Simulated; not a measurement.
**Single-point calculation, with input and output: Na2IBr**

System: Na2IBr (R-3m, 4 atoms in the cell).
Method: DFT, PBE, plane waves, PAW, no spin polarisation.

The structure was built on a prototype by a generator; it need not be a known phase. The geometry comes from this level: r2SCAN (a point of a series of volumes). It belongs to a series of runs on one base structure; here: volume -8%.

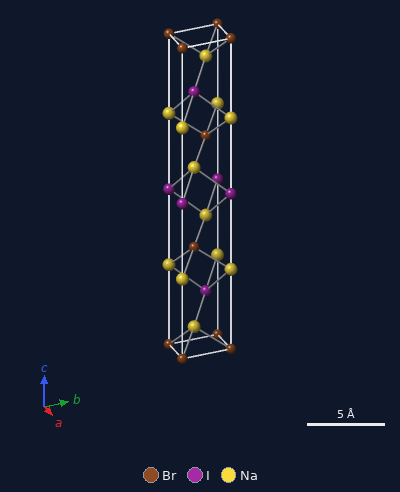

Figure 1. The structure (ball-and-stick view of the cell 3 times as large as that of the calculation, set on its symmetry axes, seen slightly off an axis).

## Input file
```yaml
crystal:
  lattice:
    - [2.1360361948, 1.2332410721, 6.967274992]
    - [-2.1360361948, 1.2332410721, 6.967274992]
    - [0.0, -2.4664821442, 6.967274992]
  atoms:
    - { symbol: Br, position: [1.0, 0.0, 0.0] }
    - { symbol: I, position: [0.5, 0.5, 0.5] }
    - { symbol: Na, position: [0.2562623654, 0.2562623654, 0.2562623654] }
    - { symbol: Na, position: [0.7437376346, 0.7437376346, 0.7437376346] }
kpoints:
  mp_grid: { grid: [4, 4, 4] }
hamiltonian:
  xc: pbe
scf:
  occupations: { method: fermi_dirac, width: 0.02 }
  n_extra_bands: 5
output:
  forces: true
  stress: true
  eigenvalues: true
basis:
  ecutwfc: 260
```

Run on 2 threads of Arm Neoverse V2, 24 GiB of memory available, shared host.

Launched with:
```bash
dft run input.yaml --threads 2 --pin off --max-ram 2764MiB --backend cpu --events-out ev --progress --plain --runs-dir out
```

## Log
```
Warning: basis.ecutwfc = 260 eV is below the records' recommended 420 eV, and the density's cutoff is lower with it unless basis.ecutrho_ratio is high enough to keep the records' density cutoff: compare with a run at a higher cutoff
basis.fft_grid_basis auto: the FFT boxes are laid along the combinations [[1, 0, -1], [0, 1, -1], [0, 0, 1]] of the cell's own vectors, 4.272, 4.272 and 7.391 Å long. The dense box has 24×24×40 points. Along the cell's own vectors, as sized, it would have 40×40×40, 2.78 times as many. Of the 12 symmetry operations that the crystal satisfies within crystal.symmetry.tolerance (time reversal apart; of a slab, those that keep its plane) the dense box along the cell's own vectors carries 12, and the one as laid loses 8 of those. basis.fft_grid_basis: typed keeps the cell's own vectors: state it where this run's energies or levels are differenced outside the engine with another run's, or held beside a run that keeps those vectors.
scf.n_extra_bands = 5 over 21 filled bands (N_el = 42.0): the run solves 26 bands
Engine: dft, aarch64-unknown-linux-gnu
Pseudopotentials: kind: paw
Pseudopotential: Br, paw, valence charge 7, recommended cutoff 420 eV (normal), Br.paw
Pseudopotential: I, paw, valence charge 17, recommended cutoff 420 eV (normal), I.paw
Pseudopotential: Na, paw, valence charge 9, recommended cutoff 420 eV (normal), Na.paw
Functional definition: PBE
  parameter kappa = 0.804
  parameter beta = 0.06672455060314922
  exchange = pbe_x(kappa = kappa, mu = beta*pi^2/3)
  correlation = pbe_c(beta = beta)
Crystal: 4 atoms, lattice volume = 110.121 Å³
Basis set: ecut = 260 eV, 1075 PW (Γ), FFT grids on a1−a3, a2−a3, a3, exchange–correlation on 48×48×80 points (8 copies of the dense FFT grid, shifted against one another)
Bands: 26, of which v1, the nominal top of the filled ones, is band 21 counted from 1 (20 counted from 0)
Symmetry: 12 space group operations
Space group: R-3m (ITA 166), of the structure as read, at distance tolerance 4.8e-5 Å
k-points: 13 of 64
Non-local potential: Br, projectors of the file, l = 0: 2, l = 1: 2, l = 2: 2
Non-local potential: I, projectors of the file, l = 0: 2, l = 1: 2, l = 2: 2, l = 3: 2
Non-local potential: Na, projectors of the file, l = 0: 3, l = 1: 2, l = 2: 1
PAW form: soft (Blöchl's): semilocal exchange-correlation on the pseudo side does not see the compensation charge
PAW one-centre angular grid: Br, 110 points (default); XC on 64 Gauss nodes
PAW one-centre angular grid: I, 590 points (default); XC on 64 Gauss nodes
PAW one-centre angular grid: Na, 110 points (default); XC on 64 Gauss nodes
Initial density: superposition of atomic densities (neutral atoms: chi_scale 0, normalization atom), corrected by the library's trained network
Initial wavefunctions: pseudopotential atomic-orbital guess
Functional: x = pbe(κ = 0.804, μ = 0.2195149727645171), c = pbe(β = 0.06672455060314922)
SCF iter   1: F=—  HF=-13273.225464 eV  |F-HF|=—  |Δ(HF+E_count)|=         —  Δρ=7.64e-3  dr2=1.66e-2  ethr=1.77e-3  ⟨swp⟩=7.7  Hψ=1585  notcnv=0
preconditioner: auto → Resta (q_TF=auto, 2.323 Å⁻¹)  ε∞=2.7  [insulator: Δε(μ)=3.510 eV  Ē_g=10.995 eV  σ=0.020 eV  W_gap=1.00  n_scr=28 (ndim 8)  ℏωp=14.2 eV  f_vac=0.027  D(μ)=0.00/eV (n_scr^D=0)  ε∞_Penn≈2.7]
SCF iter   2: F=—  HF=-13273.210515 eV  |F-HF|=—  |Δ(HF+E_count)|=   1.49e-2  Δρ=2.64e-3  dr2=1.57e-3  ethr=3.96e-5  ⟨swp⟩=2.3  Hψ=771  notcnv=0  defer=13
SCF iter   3: F=—  HF=-13273.210855 eV  |F-HF|=—  |Δ(HF+E_count)|=   3.40e-4  Δρ=6.96e-4  dr2=1.90e-4  ethr=3.74e-6  ⟨swp⟩=2.0  Hψ=627  notcnv=0  defer=13
SCF iter   4: F=—  HF=-13273.210964 eV  |F-HF|=—  |Δ(HF+E_count)|=   1.10e-4  Δρ=5.23e-5  dr2=5.72e-6  ethr=4.53e-7  ⟨swp⟩=2.0  Hψ=412  notcnv=0  defer=13
SCF iter   5: F=—  HF=-13273.211014 eV  |F-HF|=—  |Δ(HF+E_count)|=   4.93e-5  Δρ=1.76e-5  dr2=7.81e-7  ethr=1.36e-8  ⟨swp⟩=2.0  Hψ=507  notcnv=0  defer=13
SCF iter   6: F=-13273.211013 eV  HF=-13273.211013 eV  |F-HF|=7.53e-9  |Δ(HF+E_count)|=   3.34e-7  Δρ=5.69e-6  dr2=3.31e-8  ethr=2.38e-10  ⟨swp⟩=7.8  Hψ=1726  notcnv=0
SCF 1 converged in 6 iterations: F = -13273.211013 eV  dr2 = 3.31e-8
  greatest PAW one-centre occupation: 1.013 electrons in one spin orbital (limit 2), on the Na atom at site 3 (counted from 0), in its partial waves of l = 1
```

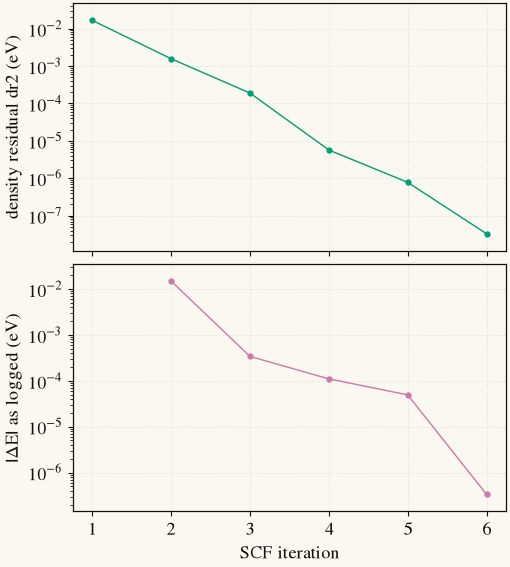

Figure 2. Convergence of the self-consistent field: density residual dr2 and size of the energy change against the SCF iteration. The residual falls at every step.

```
SCF converged after 6 iterations
Free energy (F): -13273.211013 eV
Harris-Foulkes:  -13273.211013 eV  (|F-HF|=7.53e-9)
Internal energy: -13273.211013 eV  (E = F + TS)
E sigma→0 (E₀):  -13273.211013 eV
Fermi energy:    5.442499 eV
--- Per-component energies (eV) ---
  E_band       = -822.535643
  E_kinetic    = 574.621610
  E_local      = -4886.973913  (includes V_loc(G=0)·N_el)
  E_nonlocal   = 205.759222
  E_hartree    = 2067.285189
  E_xc         = -473.944261
  E_vxc        = -336.846700  (∫ρ·V_xc dr)
  E_paw        = -7590.907735  (= ΣΔE_a)
  E_vpaw       = -513.664151  (= ΣTr[D̂ρ^β])
  E_aug_tail   = 0.000315  (compensation charges beyond the density's cutoff)
  E_ewald      = -3169.051441
  E_smearing   = -0.000000  (= −TS)
  E_closure    = 0.000000  (closes the sum)
  Σ components = -13273.211013   (vs F -13273.211013, Δ=0.00e0)
--- Forces (eV/Å), atoms counted from 1 ---
  atom   1  Br     0.00000000     0.00000000     0.00000000
  atom   2  I      0.00000000    -0.00000000     0.00000000
  atom   3  Na     0.00000000    -0.00000000     0.01605740
  atom   4  Na     0.00000000     0.00000000    -0.01605740
  max |Σ_I F_I| component: 3.47e-18 eV/Å
--- Stress (GPa, compression-positive) ---
        2.711039       0.000000       0.000000
        0.000000       2.711039      -0.000000
        0.000000      -0.000000       2.564000
  P = ⅓ Tr σ = 2.6620 GPa (26.620 kbar)
--- Band table (eV; the first three rows and the last of 13) ---
  k-point 0: bands = ["-47.0540", "-47.0538", "-39.7737", "-39.7629", "-39.7629", "-39.7538", "-39.7538", "-18.9713", "-18.9594", "-18.9594", "-18.9565", "-18.9553", "-18.9553", "-10.0296", "-7.5804", "0.6859", "2.3471", "2.3471", "3.1522", "3.6670", "3.6670", "7.1882", "8.9647", "11.6731", "11.6731", "12.0548"]
  k-point 1: bands = ["-47.0530", "-47.0529", "-39.7627", "-39.7607", "-39.7546", "-39.7489", "-39.7388", "-18.9639", "-18.9562", "-18.9545", "-18.9536", "-18.9510", "-18.9486", "-9.9399", "-7.4220", "1.1013", "1.5320", "2.1894", "2.2911", "2.9186", "3.3600", "8.7060", "9.8213", "10.6976", "11.2853", "11.9449"]
  k-point 2: bands = ["-47.0521", "-47.0521", "-39.7591", "-39.7552", "-39.7493", "-39.7344", "-39.7228", "-18.9551", "-18.9524", "-18.9489", "-18.9475", "-18.9469", "-18.9464", "-9.8475", "-7.2456", "0.8967", "1.3209", "1.8021", "2.0445", "2.4243", "3.0928", "9.3312", "9.5844", "10.2692", "11.2535", "11.4510"]
  k-point 12: bands = ["-47.0538", "-47.0519", "-39.7649", "-39.7473", "-39.7473", "-39.7468", "-39.7468", "-18.9588", "-18.9588", "-18.9541", "-18.9508", "-18.9421", "-18.9421", "-10.0108", "-7.6039", "1.5264", "1.8756", "2.3625", "2.3625", "3.6379", "3.6379", "8.4268", "9.0386", "11.0722", "12.0483", "12.0483"]
```

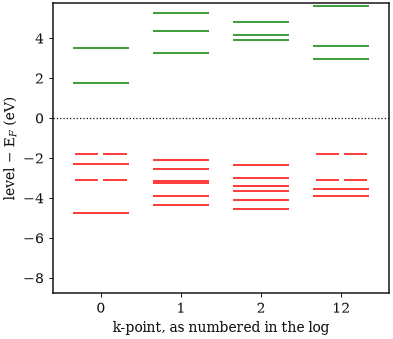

Figure 3. Kohn–Sham levels near the Fermi level (dotted) at the few k-points that the log prints; levels within 0.02 eV of each other stand side by side. Among these points the highest filled and lowest empty levels are 3.52 eV apart, which is the gap on the mesh.

## Summary

```json
{"quantity": "outcome", "value": "converged"}
{"quantity": "space group (tolerance 0.01 Å)", "value": "R-3m (166)"}
{"quantity": "electrons treated", "value": "42"}
{"quantity": "free energy", "value": "−13273.2110 eV"}
{"quantity": "Fermi energy", "value": "5.442 eV"}
{"quantity": "gap on the k-point mesh", "value": "3.52 eV"}
{"quantity": "pressure", "value": "2.66 GPa"}
{"quantity": "largest force (length of the vector)", "value": "0.016 eV/Å"}
{"quantity": "wall time", "value": "0.63 s (CPU time 1.1 s)"}
{"quantity": "peak memory", "value": "0.3 GiB"}
```

## Notes

Warnings of the run: the cutoff is below the recommended one.
